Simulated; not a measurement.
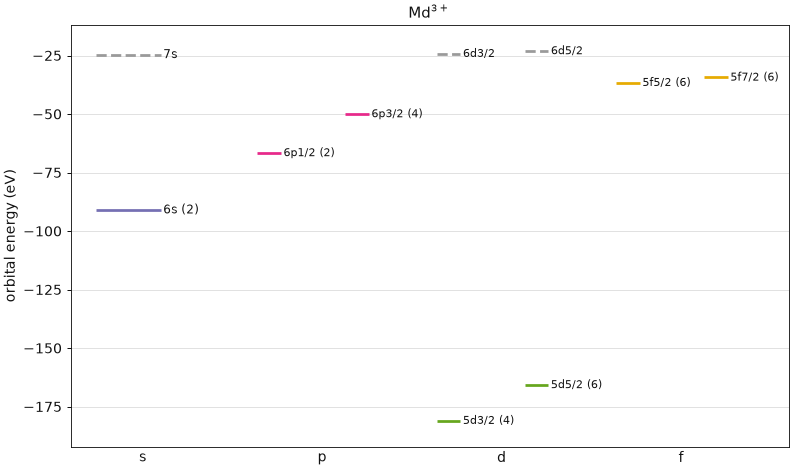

Fig. 1: The outer levels are drawn (occupations in brackets, the lower j at the left of each column, empty levels dashed). The highest occupied level is 5f7/2 at −34.4 eV. From the top down the occupied levels run 5f7/2 (−34.4 eV), 5f5/2 (−36.6 eV), 6p3/2 (−50.0 eV), 6p1/2 (−66.6 eV), 6s (−91.0 eV), 5d5/2 (−165.7 eV), 5d3/2 (−181.0 eV). The lowest empty level drawn is 7s at −24.8 eV. Spin-orbit splittings: 6d 1.17 eV, 5f 2.27 eV, 6p 16.6 eV, 5d 15.3 eV.

## Run report: Md³⁺, atomic calculation

The mendelevium ion Md³⁺ in the configuration [Rn] 5f12 (5f5/2: 6, 5f7/2: 6). The nucleus has an rms radius of 6.5697 fm. Computed at this level: Dirac Kohn-Sham, PBE, spin-unpolarised, spherical densities, finite nucleus (the in-house radial solver).

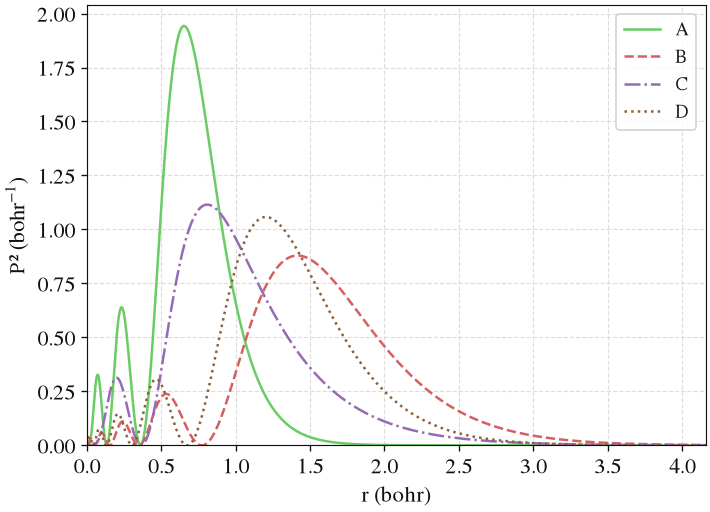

Fig. 2: The radial probability densities P² (large components) of 5d3/2, 5f7/2, 6p1/2 and 6p3/2. A is 5d3/2; B is 6p3/2; C is 5f7/2; D is 6p1/2. 5d3/2: outer maximum at 0.654 bohr, ⟨r⟩ = 0.713 bohr, 2 nodes, eigenvalue −181.0 eV; 5f7/2: outer maximum at 0.810 bohr, ⟨r⟩ = 1.05 bohr, 1 node, eigenvalue −34.4 eV; 6p1/2: outer maximum at 1.20 bohr, ⟨r⟩ = 1.35 bohr, 4 nodes, eigenvalue −66.6 eV; 6p3/2: outer maximum at 1.42 bohr, ⟨r⟩ = 1.60 bohr, 4 nodes, eigenvalue −50.0 eV. The innermost lobes are too small to be seen at this scale.

These pictures come from the run below.

**The input**
```
Z 101
configuration [Rn] 5f12 7s0 6d0
relativity Dirac
functional pbe,pbe
spin unpolarised
j_filling energy
nucleus finite rms 6.5697 fm
c 137.035999084
```

Energies in input and log are in hartree, lengths in bohr (the nuclear radius in fm).

**Output**
```
1s1/2   1   2.0000       -5355.12854215
2s1/2   1   2.0000       -1038.42355947
2p1/2   1   2.0000       -1006.79030560
2p3/2   1   4.0000        -780.54861596
3s1/2   1   2.0000        -270.45006028
3p1/2   1   2.0000        -255.48075820
3p3/2   1   4.0000        -202.09678050
3d3/2   1   4.0000        -178.36554322
3d5/2   1   6.0000        -168.18535414
4s1/2   1   2.0000         -73.23695678
4p1/2   1   2.0000         -66.19469946
4p3/2   1   4.0000         -51.63826038
4d3/2   1   4.0000         -40.48027847
4d5/2   1   6.0000         -37.90985245
4f5/2   1   6.0000         -23.20677394
4f7/2   1   8.0000         -22.48845469
5s1/2   1   2.0000         -17.71227059
5p1/2   1   2.0000         -14.77230202
5p3/2   1   4.0000         -10.96969097
5d3/2   1   4.0000          -6.65215213
5d5/2   1   6.0000          -6.09041673
5f5/2   1   6.0000          -1.34582830
5f7/2   1   6.0000          -1.26251237
6s1/2   1   2.0000          -3.34254731
6p1/2   1   2.0000          -2.44862183
6p3/2   1   4.0000          -1.83766897
7s1/2   1   0.0000          -0.91139077
6d3/2   1   0.0000          -0.89082943
6d5/2   1   0.0000          -0.84787244
Etot -35802.21428992064
Ekin 46360.16280867799
Encl -94663.8978504242
Eh 13072.431038397099
Exc -570.9102865715273
err 1.1561002793521494e-08
it 15
```

**Orbitals**

```tsv
orbital	occupation	energy (eV)	⟨r⟩ (bohr)	outer maximum (bohr)
1s	2	−145720.5	0.01182	0.00678
2s	2	−28256.9	0.04868	0.0419
2p1/2	2	−27396.2	0.03877	0.0289
2p3/2	4	−21239.8	0.05031	0.0391
3s	2	−7359.3	0.1274	0.119
3p1/2	2	−6952.0	0.1188	0.109
3p3/2	4	−5499.3	0.1394	0.129
3d3/2	4	−4853.6	0.1196	0.0986
3d5/2	6	−4576.6	0.1255	0.104
4s	2	−1992.9	0.2746	0.263
4p1/2	2	−1801.2	0.2712	0.258
4p3/2	4	−1405.1	0.3103	0.296
4d3/2	4	−1101.5	0.3037	0.282
4d5/2	6	−1031.6	0.3148	0.293
4f5/2	6	−631.488	0.2970	0.244
4f7/2	8	−611.942	0.3023	0.248
5s	2	−481.975	0.5569	0.535
5p1/2	2	−401.975	0.5725	0.545
5p3/2	4	−298.500	0.6542	0.619
5d3/2	4	−181.014	0.7131	0.654
5d5/2	6	−165.729	0.7408	0.677
6s	2	−90.955	1.219	1.12
6p1/2	2	−66.630	1.346	1.20
6p3/2	4	−50.006	1.599	1.42
5f5/2	6	−36.622	1.021	0.793
5f7/2	6	−34.355	1.052	0.810
7s	0	−24.800	2.897	2.66
6d3/2	0	−24.241	2.236	1.86
6d5/2	0	−23.072	2.341	1.96
```

**Slater integrals of the outer shells (hartree)**

```csv
integral,value
"F0(5f7/2,5f7/2)",0.8663
"F2(5f7/2,5f7/2)",0.4282
"F4(5f7/2,5f7/2)",0.2794
"F6(5f7/2,5f7/2)",0.2051
"F0(5f7/2,5f5/2)",0.8791
"F2(5f7/2,5f5/2)",0.4349
"F4(5f7/2,5f5/2)",0.2839
"F6(5f7/2,5f5/2)",0.2085
"G0(5f7/2,5f5/2)",0.8762
"G2(5f7/2,5f5/2)",0.4342
"G4(5f7/2,5f5/2)",0.2835
"G6(5f7/2,5f5/2)",0.2082
"F0(5f7/2,6p3/2)",0.6486
"F2(5f7/2,6p3/2)",0.2722
```

**Results in brief**

- outcome: converged
- total energy: −35802.2143 hartree
- kinetic energy: 46360.1628 hartree
- electron–nucleus energy: −94663.8979 hartree
- Hartree energy: 13072.4310 hartree
- exchange–correlation energy: −570.910287 hartree
- radius at density 0.001 e/bohr³: 3.30 bohr
- SCF iterations: 15
- hardware: 1 CPU thread, shared host

**Notes**

The nucleus was changed on purpose (rms radius × 1.115), so it needn't be that of the element.

The run behind this took 0.2 s of wall time on one thread (processor not recorded).
